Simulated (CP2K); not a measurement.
# AM1 run of B2O3 (boron oxide)

Aim: the energy difference between two shapes of B2O3 (boron oxide) at AM1, from 2 runs. 

The results are computed with CP2K 2026.2.

1 further run of the same task is left out (set aside as unsound or not needed).

**1. The structure to begin with**

The species is B2O3 (5 atoms), meant as a singlet with charge 0. As SMILES, `O=BOB=O`. Geometry: relaxed at GFN2-xTB.

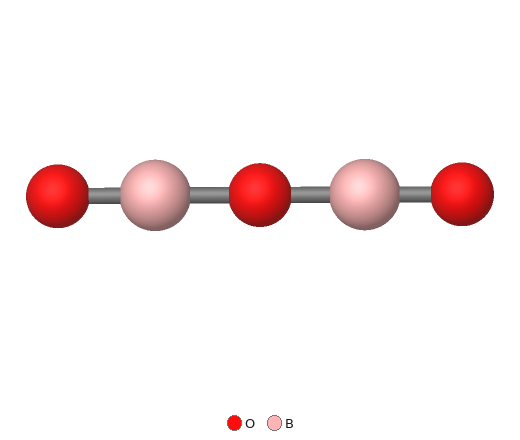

The structure, seen from a chosen angle (oxygen red, boron pink).

**2. The energy at AM1**

molecule.xyz

```xyz
5

O     -0.951530     0.213240    -2.280750
B     -0.493950     0.113000    -1.181890
O     -0.000100     0.000590     0.000160
B      0.493420    -0.108740     1.182470
O      0.952160    -0.218090     2.280010
```

qs.inp

```
&FORCE_EVAL
    METHOD Quickstep
    &DFT
        CHARGE 0
        MULTIPLICITY 1
        &QS
            METHOD AM1
            EPS_DEFAULT 1.0E-10
            &SE
                &COULOMB
                    CUTOFF [angstrom] 50
                    RC_RANGE [angstrom] 0
                &END COULOMB
                &EXCHANGE
                    CUTOFF [angstrom] 50
                    RC_RANGE [angstrom] 0
                &END EXCHANGE
            &END SE
        &END QS
        &POISSON
            PERIODIC NONE
            POISSON_SOLVER ANALYTIC
        &END POISSON
        &SCF
            SCF_GUESS ATOMIC
            EPS_SCF 1.0E-06
            MAX_SCF 80
            &DIAGONALIZATION
                ALGORITHM STANDARD
            &END DIAGONALIZATION
            &MIXING
                METHOD DIRECT_P_MIXING
                ALPHA 0.4
            &END MIXING
        &END SCF
        &PRINT
            &MOMENTS
                PERIODIC F
                REFERENCE COM
                MAX_MOMENT 1
            &END MOMENTS
            &MO ON
                ENERGIES T
                OCCUPATION_NUMBERS T
                NDIGITS 6
                &EACH
                    QS_SCF 0
                &END EACH
                ADD_LAST NUMERIC
            &END MO
            &HIRSHFELD OFF
            &END HIRSHFELD
        &END PRINT
    &END DFT
    ! atoms, cell and kinds
    &SUBSYS
        &CELL
            ABC [angstrom] 9.9 8.4 12.6
            PERIODIC NONE
        &END CELL
        &TOPOLOGY
            COORD_FILE_NAME molecule.xyz
            COORD_FILE_FORMAT XYZ
            &CENTER_COORDINATES
            &END CENTER_COORDINATES
        &END TOPOLOGY
    &END SUBSYS
&END FORCE_EVAL
&GLOBAL
    PROJECT qs
    RUN_TYPE ENERGY
    PRINT_LEVEL MEDIUM
&END GLOBAL
```

The run is started by

```
$ OMP_NUM_THREADS=1 cp2k.psmp qs.inp > qs.out
```

The log of the run (excerpt; [...] marks lines left out):

```text
CP2K| version string:                                       CP2K version 2026.2
[...]
 GLOBAL| Method name                                                        CP2K
[...]
 GLOBAL| Run type                                                         ENERGY
[...]
                             - Atoms:                                          5
[...]
                             - Spherical basis functions:                     20
[...]
 Number of electrons:                                                         24
[...]
     1 P_Mix/Diag. 0.40E+00    0.0     0.69393486       -34.2243528809 -3.42E+01
[...]
    15 DIIS/Diag.  0.23E-06    0.0     0.00000045       -40.5270981110 -2.06E-11
  *** SCF run converged in    15 steps ***
  Core-core repulsion energy [eV]:                           1332.45581169804518
  Core Hamiltonian energy [eV]:                             -1823.51081427952499
  Two-electron integral energy [eV]:                        -1223.48684141755371
  Electronic energy [eV]:                                   -2435.25423498830196
  Total energy [eV]:                                        -1102.79842329025678
  Atomic reference energy [eV]:                              1095.25027439741075
  Heat of formation [kcal/mol]:                              -174.06446237686805
[...]
 SE_DIPOLE| Moment [Debye]          0.00345723      -0.02428806      -0.00210556
 SE_DIPOLE| Derivative [a.u.]       0.00000000       0.00000000       0.00000000
 ENERGY| Total FORCE_EVAL ( QS ) energy [hartree]            -40.527098110982294
[...]
```

Wall time 0.4 s (1 thread of Arm Neoverse N1, shared host); peak memory 0.13 GiB.

**3. The distorted shape, same level**

molecule.xyz

```xyz
5

O     -0.939115     0.214660    -2.347333
B     -0.509008     0.146219    -1.156857
O      0.037121    -0.076107    -0.075900
B      0.489462    -0.090339     1.128729
O      0.974052    -0.326677     2.292727
```

gas.inp

```
&FORCE_EVAL
   METHOD QUICKSTEP
   &DFT
      &QS
         METHOD AM1
         EPS_DEFAULT 1.0E-10
         &SE
            &COULOMB
               CUTOFF [angstrom] 50
               RC_RANGE [angstrom] 0
            &END COULOMB
            &EXCHANGE
               CUTOFF [angstrom] 50
               RC_RANGE [angstrom] 0
            &END EXCHANGE
         &END SE
      &END QS
      ! isolated system
      &POISSON
         PERIODIC NONE
         POISSON_SOLVER ANALYTIC
      &END POISSON
      &SCF
         SCF_GUESS ATOMIC
         EPS_SCF 1.0E-06
         MAX_SCF 80
         &DIAGONALIZATION
            ALGORITHM STANDARD
         &END DIAGONALIZATION
         &MIXING
            METHOD DIRECT_P_MIXING
            ALPHA 0.4
         &END MIXING
      &END SCF
      ! extra output
      &PRINT
         &MOMENTS
            PERIODIC F
            REFERENCE COM
            MAX_MOMENT 1
         &END MOMENTS
         &MO ON
            ENERGIES T
            OCCUPATION_NUMBERS T
            NDIGITS 6
            &EACH
               QS_SCF 0
            &END EACH
            ADD_LAST NUMERIC
         &END MO
         &HIRSHFELD OFF
         &END HIRSHFELD
      &END PRINT
   &END DFT
   ! structure
   &SUBSYS
      &CELL
         ABC 9.9 8.5 12.6
         PERIODIC NONE
      &END CELL
      &TOPOLOGY
         COORD_FILE_NAME molecule.xyz
         COORD_FILE_FORMAT XYZ
         &CENTER_COORDINATES
         &END CENTER_COORDINATES
      &END TOPOLOGY
   &END SUBSYS
&END FORCE_EVAL

&GLOBAL
   PROJECT gas
   RUN_TYPE ENERGY
   PRINT_LEVEL MEDIUM
&END GLOBAL
```

The run is started by

```
$ OMP_NUM_THREADS=1 cp2k.psmp -i gas.inp -o gas.out
```

The log of the run (excerpt; [...] marks lines left out):

```text
CP2K| version string:                                       CP2K version 2026.2
[...]
 GLOBAL| Method name                                                        CP2K
[...]
 GLOBAL| Run type                                                         ENERGY
[...]
                             - Atoms:                                          5
[...]
                             - Spherical basis functions:                     20
[...]
 Number of electrons:                                                         24
[...]
     1 P_Mix/Diag. 0.40E+00    0.0     0.69772840       -34.3620730549 -3.44E+01
[...]
    16 DIIS/Diag.  0.23E-06    0.0     0.00000075       -40.4958855279 -7.11E-12
  *** SCF run converged in    16 steps ***
  Core-core repulsion energy [eV]:                           1314.26360745147872
  Core Hamiltonian energy [eV]:                             -1820.68555728431602
  Two-electron integral energy [eV]:                        -1191.05427175765817
  Electronic energy [eV]:                                   -2416.21269316314465
  Total energy [eV]:                                        -1101.94908571166638
  Atomic reference energy [eV]:                              1095.25027439741075
  Heat of formation [kcal/mol]:                              -154.47827096854377
[...]
 SE_DIPOLE| Moment [Debye]          0.10877364      -0.60081985      -0.51417433
 SE_DIPOLE| Derivative [a.u.]       0.00000000       0.00000000       0.00000000
 ENERGY| Total FORCE_EVAL ( QS ) energy [hartree]            -40.495885527930007
[...]
```

It took 0.4 s on 1 thread of Arm Neoverse N1, shared host; peak memory 0.13 GiB.

**4. Results**

Level: AM1.

```
                              quantity            value
             first shape: total energy     -40.52710 Eh
            first shape: dipole moment           0.02 D
              first shape: HOMO energy        -13.00 eV
        first shape: heat of formation  -174.1 kcal/mol
         distorted shape: total energy     -40.49589 Eh
        distorted shape: dipole moment           0.80 D
          distorted shape: HOMO energy        -12.61 eV
    distorted shape: heat of formation  -154.5 kcal/mol
energy change with the atoms displaced         0.849 eV
```

With the atoms displaced the energy rises by 0.85 eV (81.9 kJ/mol). The first shape isn't relaxed at this level, so the change isn't measured from a minimum.
